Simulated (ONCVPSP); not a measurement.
# Pseudopotential generation, with input and output: Cr

Chromium (Cr, Z = 24), core [Ne], reference valence 3s2 3p6 3d5 4s1, valence charge 14. Computed at this level: ONCV potential, LDA (Perdew-Zunger), scalar-relativistic, made with ONCVPSP 4.0.1.

## Input file
```
# ATOM AND REFERENCE CONFIGURATION
# atsym  z   nc   nv     iexc    psfile
  Cr 24.00    3    4        3      upf
#
#   n    l    f
    1    0    2.00
    2    0    2.00
    2    1    6.00
    3    0    2.00
    3    1    6.00
    3    2    5.00
    4    0    1.00
#
# PSEUDOPOTENTIAL AND OPTIMIZATION
# lmax
    2
#
#   l,   rc,      ep,       ncon, nbas, qcut
    0    1.40    0.00    3    7    7.30
    1    1.50    0.00    4    9    8.70
    2    2.05    0.00    3    7    7.00
#
# LOCAL POTENTIAL
# lloc, lpopt,  rc(5),   dvloc0
    4    5    1.25    1.50
#
# VANDERBILT-KLEINMAN-BYLANDER PROJECTORs
# l, nproj, debl
    0    2    0.80
    1    2    1.20
    2    2    0.80
#
# MODEL CORE CHARGE
# icmod, fcfact, rcfact
    3    2.75    1.55
#
# LOG DERIVATIVE ANALYSIS
# epsh1, epsh2, depsh
   -4.00    5.00    0.02
#
# OUTPUT GRID
# rlmax, drl
    6.00    0.01
#
# TEST CONFIGURATIONS
# ncnf
    4
# nvcnf
#   n    l    f
    4
    3    0    2.00
    3    1    6.00
    3    2    5.00
    4    0    0.00
#
    4
    3    0    2.00
    3    1    6.00
    3    2    4.00
    4    0    0.00
#
    4
    3    0    2.00
    3    1    6.00
    3    2    3.00
    4    0    0.00
#
    4
    3    0    2.00
    3    1    6.00
    3    2    5.50
    4    0    0.50
#
```

Hardware: 1 CPU thread, shared host.

Run as:
```bash
oncvpsp.x < Cr.dat > Cr.out
```

## Log (extracts)
```
ONCVPSP  (Optimized Norm-Conservinng Vanderbilt PSeudopotential)
scalar-relativistic version 4.0.1

#   n    l    f        energy (Ha)
    1    0    2.00    -2.1559853E+02
    2    0    2.00    -2.4455975E+01
    2    1    6.00    -2.0591106E+01
    3    0    2.00    -2.7032755E+00
    3    1    6.00    -1.6665266E+00
    3    2    5.00    -1.1505606E-01
    4    0    1.00    -1.5429491E-01

Reference configufation results
  iterations    37
  all-electron total energy (Ha)   -1.04847765D+03

Begin loop to  construct optimized pseudo wave functions
and semi-local pseudopoentials for all angular momenta

Calculating optimized projector #   1

 for l=   0

    Fraction of norm inside rc  0.917123
    Optimizing pswf for qcut=   7.29 a_B^-1,  ecut=  26.59 Ha
    Residual kinetic energy error=  2.27D-05 Ha

    Energy error per electron        Cutoff
         Ha          eV             Ha
         0.01000     0.27211        7.47
         0.00100     0.02721       18.51
         0.00010     0.00272       23.37
         0.00001     0.00027       54.35

Calculating optimized projector #   2

 for l=   0

    Fraction of norm inside rc  0.032141
    Optimizing pswf for qcut=   7.29 a_B^-1,  ecut=  26.59 Ha
    Residual kinetic energy error=  1.11D-05 Ha

    Energy error per electron        Cutoff
         Ha          eV             Ha
         0.01000     0.27211        5.20
         0.00100     0.02721       14.53
         0.00010     0.00272       21.79
         0.00001     0.00027       27.22

WARNING wellstate: negative energy specified for n= 4 l=  1
WARNING scattering state with energy  0.25000000
WARNING will be used for the first projector

   Wellstate for l =  1  n =  4
     eigenvalue =   0.2500
     asymptotic potential =   0.7500
     half-point radius =  3.5530

Calculating optimized projector #   1

 for l=   1

    Fraction of norm inside rc  0.901299
    Optimizing pswf for qcut=   8.69 a_B^-1,  ecut=  37.80 Ha
    Residual kinetic energy error=  1.03D-06 Ha

    Energy error per electron        Cutoff
         Ha          eV             Ha
         0.01000     0.27211       20.05
         0.00100     0.02721       25.74
         0.00010     0.00272       30.41
         0.00001     0.00027       34.15

Calculating optimized projector #   2

 for l=   1

    Fraction of norm inside rc  0.066347
    Optimizing pswf for qcut=   8.69 a_B^-1,  ecut=  37.80 Ha
    Residual kinetic energy error=  2.72D-07 Ha

    Energy error per electron        Cutoff
         Ha          eV             Ha
         0.01000     0.27211       15.82
         0.00100     0.02721       22.28
         0.00010     0.00272       27.85
         0.00001     0.00027       32.32

   Wellstate for l =  2  n =  4
     eigenvalue =   0.6849
     asymptotic potential =   1.1849
     half-point radius =  3.6842

Calculating optimized projector #   1

 for l=   2

    Fraction of norm inside rc  0.784602
    Optimizing pswf for qcut=   7.00 a_B^-1,  ecut=  24.52 Ha
    Residual kinetic energy error=  1.64D-05 Ha

    Energy error per electron        Cutoff
         Ha          eV             Ha
         0.01000     0.27211       16.72
         0.00100     0.02721       19.81
         0.00010     0.00272       22.54
         0.00001     0.00027       34.79

Calculating optimized projector #   2

 for l=   2

    Fraction of norm inside rc  0.187552
    Optimizing pswf for qcut=   7.00 a_B^-1,  ecut=  24.52 Ha
    Residual kinetic energy error=  5.38D-05 Ha

    Energy error per electron        Cutoff
         Ha          eV             Ha
         0.01000     0.27211       17.46
         0.00100     0.02721       21.03
         0.00010     0.00272       23.78
         0.00001     0.00027       43.68

Construct Vanderbilt / Kleinmman-Bylander projectors

B matrix Hermiticity error, ll=   0
   1   2    1.8703E-04

  Orthonormal projector coefficients  4.2604E+00 -2.4562E-01

B matrix Hermiticity error, ll=   1
   1   2    1.7521E-04

  Orthonormal projector coefficients -1.5691E+00 -1.1732E-01

B matrix Hermiticity error, ll=   2
   1   2    6.4954E-05

  Orthonormal projector coefficients -3.6059E+00 -1.3762E+00

Model core correction analysis
  based on d2Exc/dn_idn_j

d2excae - all-electron derivatives

   -3.945135D-02   -3.655371D-02   -2.350637D-02   -2.092287D-03
   -3.655381D-02   -3.476198D-02   -2.328483D-02   -2.652778D-03
   -2.350668D-02   -2.328508D-02   -2.079432D-02   -1.006281D-02
   -2.092245D-03   -2.652606D-03   -1.005748D-02   -3.070912D-02

d2excps - pseudofunction derivatives with no core correction

   -4.921920D-02   -4.169935D-02   -2.097712D-02   -2.781569D-03
   -4.170011D-02   -3.924064D-02   -2.278793D-02   -2.928521D-03
   -2.097702D-02   -2.278785D-02   -2.317004D-02   -9.906245D-03
   -2.781728D-03   -2.928367D-03   -9.900919D-03   -3.073999D-02

rms 2nd derivative error    3.432550E-03

rmatch, rhocmatch    0.4795   23.2420

Teter function model core charge with specified parameters

d2excps - pseudofunction derivatives with core correction

   -3.959633D-02   -3.638179D-02   -2.015682D-02   -2.205149D-03
   -3.638174D-02   -3.555991D-02   -2.209752D-02   -2.628331D-03
   -2.015657D-02   -2.209735D-02   -2.298685D-02   -9.865433D-03
   -2.205093D-03   -2.628146D-03   -9.860108D-03   -3.070481D-02

rms 2nd derivative error    1.389510E-03

Pseudoatom total energy  -84.497993

Diagnostic tests using Vanderbilt-Kleinman-Bylander pseudopotentials
  1 or more projectors used as specified by nproj input data

   l    rcore       rmatch      e in        delta e   norm test  slope test

   0   1.4073591   1.4500896  -2.7032755   0.0000276   1.0002220   1.0002256
   0   1.4073591   1.4500896  -0.1542949   0.0000036   1.0000402   1.0000311

   1   1.5030821   1.5487190  -1.6665266  -0.0000164   1.0001492   1.0001498
   1   1.5030821   1.5487190   0.2500000  -0.0000068   1.0001924   1.0001924

   2   2.0515292   2.1138181  -0.1150561  -0.0000312   1.0000056   0.9998980
   2   2.0515292   2.1138181   0.6849439  -0.0000338   1.0002019   1.0002019

 Testing for bound ghosts
   n   l    E NL Schr. Eq   E Basis Diag.   E Cutoff

   1   0       -2.703248       -2.703268     95.75
   2   0       -0.154291        0.002771     95.75

   2   1       -1.666543       -1.666522    175.37

   3   2       -0.115087       -0.113212     61.36

 Testing for highly-localized positive-energy ghosts
       l    <radius>/rc     E Basis Diag.   E Cutoff

Test configuration 0

   n   l     f        eae           eps        diff
   1   0  2.0000 -215.59853246
   2   0  2.0000  -24.45597452
   2   1  6.0000  -20.59110552
   3   0  2.0000   -2.70327550   -2.70324788    2.76D-05
   3   1  6.0000   -1.66652664   -1.66654309   -1.64D-05
   3   2  5.0000   -0.11505606   -0.11508726   -3.12D-05
   4   0  1.0000   -0.15429491   -0.15429127    3.64D-06

    Total energies and differences
      AE_ref= -1.04847765D+03  AE_tst= -1.04847765D+03  dif=  0.00D+00
      PS_ref= -8.44979930D+01  PS_tst= -8.44979930D+01  dif= -7.46D-12
      PSP excitation error=  7.46D-12

Test configuration 1

   n   l     f        eae           eps        diff
   1   0  2.0000 -215.86007584
   2   0  2.0000  -24.70777639
   2   1  6.0000  -20.84379166
   3   0  2.0000   -2.96327473   -2.96490408   -1.63D-03
   3   1  6.0000   -1.92781314   -1.92851634   -7.03D-04
   3   2  5.0000   -0.37346507   -0.37457351   -1.11D-03

    Total energies and differences
      AE_ref= -1.04847765D+03  AE_tst= -1.04821523D+03  dif=  2.62D-01
      PS_ref= -8.44979930D+01  PS_tst= -8.42359463D+01  dif=  2.62D-01
      PSP excitation error=  3.72D-04

Test configuration 2

   n   l     f        eae           eps        diff
   1   0  2.0000 -216.38539319
   2   0  2.0000  -25.24832620
   2   1  6.0000  -21.38272463
   3   0  2.0000   -3.48327887   -3.48040391    2.87D-03
   3   1  6.0000   -2.44157331   -2.43909160    2.48D-03
   3   2  4.0000   -0.85044181   -0.84571801    4.72D-03

    Total energies and differences
      AE_ref= -1.04847765D+03  AE_tst= -1.04761464D+03  dif=  8.63D-01
      PS_ref= -8.44979930D+01  PS_tst= -8.36359600D+01  dif=  8.62D-01
      PSP excitation error=  9.82D-04

Test configuration 3

psatom: WARNING lschvkbb convergence error n,l,iter=   3   2   3
ea(ii),et,emin,emax -1.150873E-01 -1.265960E-01 -1.265960E-01 -1.265960E-01
run_config: WARNING for fully non-local PS atom, stg. 1
 WARNING no output for configuration 4

Test configuration 4

   n   l     f        eae           eps        diff
   1   0  2.0000 -215.55252840
   2   0  2.0000  -24.40241540
   2   1  6.0000  -20.53831838
   3   0  2.0000   -2.65420831   -2.65501557   -8.07D-04
   3   1  6.0000   -1.61914441   -1.61919012   -4.57D-05
   3   2  5.5000   -0.07878378   -0.07901994   -2.36D-04
   4   0  0.5000   -0.14355032   -0.14282456    7.26D-04

    Total energies and differences
      AE_ref= -1.04847765D+03  AE_tst= -1.04845137D+03  dif=  2.63D-02
      PS_ref= -8.44979930D+01  PS_tst= -8.44719002D+01  dif=  2.61D-02
      PSP excitation error=  1.91D-04
```

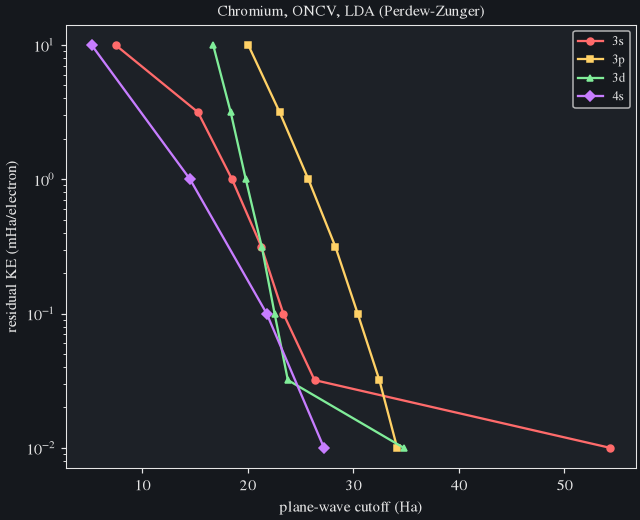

Residual kinetic energy of the pseudo-waves (the first of each channel, and further valence shells) beyond the plane-wave cutoff, as the generator prints it.

- Cutoffs for the occupied states: 26 Ha for 1 mHa and 30 Ha for 0.1 mHa per electron. The first is set by 3p.
- Hardest wave at 1 mHa per electron: 3p, with rc = 1.50 bohr and qcut = 8.7 1/bohr. The optimisation minimises, but can't always remove, the kinetic energy above qcut²/2 = 37.8 Ha, and a larger rc would as a rule soften the wave at some cost in transferability.
- Cutoffs for 1 mHa per electron: 3p: 26 Ha; 3d: 20 Ha; 3s: 19 Ha; 4s: 15 Ha.

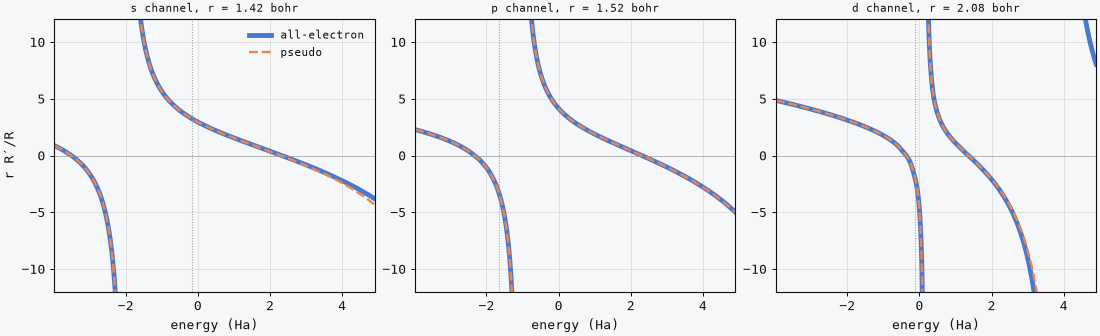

Logarithmic derivatives r R′/R at the test radius against energy, all-electron atom (solid) and pseudo-atom (dashed). Here R(r) is the radial function. The dotted line marks the reference energy of the channel. Not drawn: f: not judged.

- Zeros of the logarithmic derivative: s: all-electron -3.5 and 2.3 Ha, pseudo -3.5 and 2.3 Ha; p: all-electron -2.3 and 2.3 Ha, pseudo -2.3 and 2.3 Ha; d: all-electron -0.4 and 1.4 Ha, pseudo -0.4 and 1.4 Ha.
- Ghost states: the plot shows none: pseudo and all-electron curves have the same branches in all channels drawn. The separate test gives: no bound ghost flagged; no localised positive-energy state flagged.

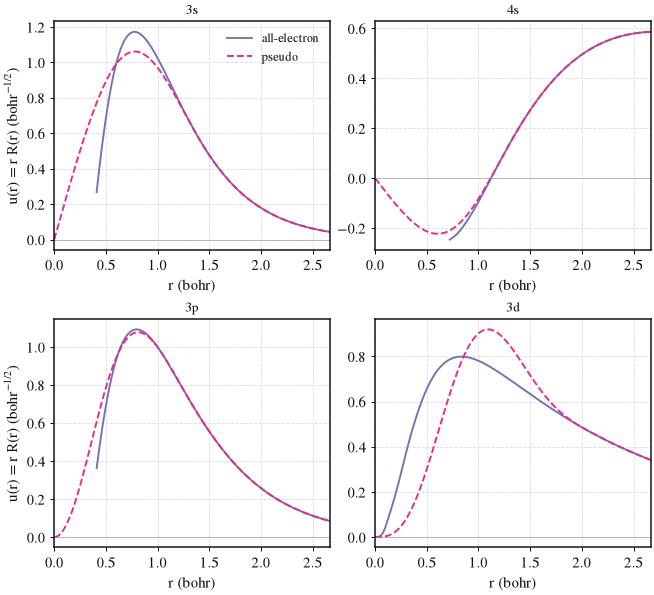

Pseudo-waves (dashed) against the all-electron radial functions (solid). The innermost oscillations of some all-electron curves aren't drawn. Reference configuration 3s2 3p6 3d5 4s1.

- Matching radii: 3s at 1.40 bohr; 4s at 1.40 bohr; 3p at 1.50 bohr; 3d at 2.05 bohr. The curves merge smoothly, so the plot gives these only roughly.
- Nodes of the pseudo-waves: 3s has no node; 4s has a node at about 1.1 bohr; 3p has no node; 3d has no node. A node in 4s is expected, since a lower shell of the same l is also in the valence and the two must stay orthogonal.
- Cutoffs needed: 26 Ha (loose) and 30 Ha (tight), as the cutoffs at which the residual kinetic energy of the hardest occupied pseudo-wave falls to 1 and 0.1 mHa per electron.

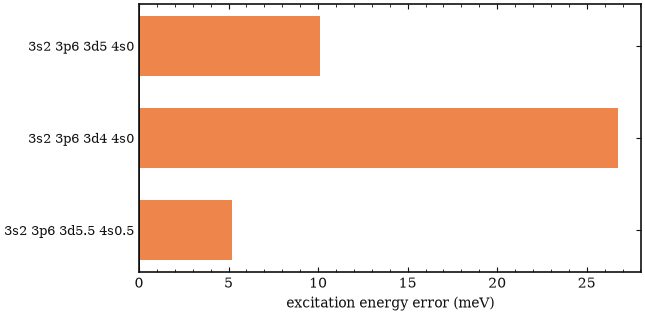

Errors, all-electron minus pseudo, of the energies of valence configurations relative to the unpolarised reference 3s2 3p6 3d5 4s1. Not all tests gave a result: 1 of 4 tests not solved.

- Worst configuration: 3s2 3p6 3d4 4s0 (charge +2): the error is +27 meV on an all-electron energy of +23.48 eV relative to the reference, or 0.11 %.
- Errors in meV: 3s2 3p6 3d5 4s0: +10; 3s2 3p6 3d4 4s0: +27; 3s2 3p6 3d5.5 4s0.5: +5.2.
- Configurations within 10 meV and within 50 meV: 1 and 3 of 3.

## Results in brief

- outcome: generated
- cutoffs needed: 26 Ha and 30 Ha (the cutoffs at which the residual kinetic energy of the hardest occupied pseudo-wave falls to 1 and 0.1 mHa per electron)
- ghost test: no bound ghost flagged; no localised positive-energy state flagged
- configuration tests: 1 of 4 tests not solved
- rms error of d²Exc/dni dnj: 3.43 mHa without and 1.39 mHa with the model core
- largest excitation error among the tests solved: +27 meV (all-electron minus pseudo) for 3s2 3p6 3d4 4s0
- range over which the phases arctan(r R′/R) at the test radius agree within 0.05 rad (a looser test near the poles than one of phase shifts): s: over the whole range computed; p: over the whole range computed; d: up to about 4.9 Ha; f: not judged, local potential alone
- wall time: 3 s

## Remarks

Warnings of the program, in the generation or the tests: wellstate: negative energy specified for n= 4 l= 1; psatom: WARNING lschvkbb convergence error n,l,iter= 3 2 3.
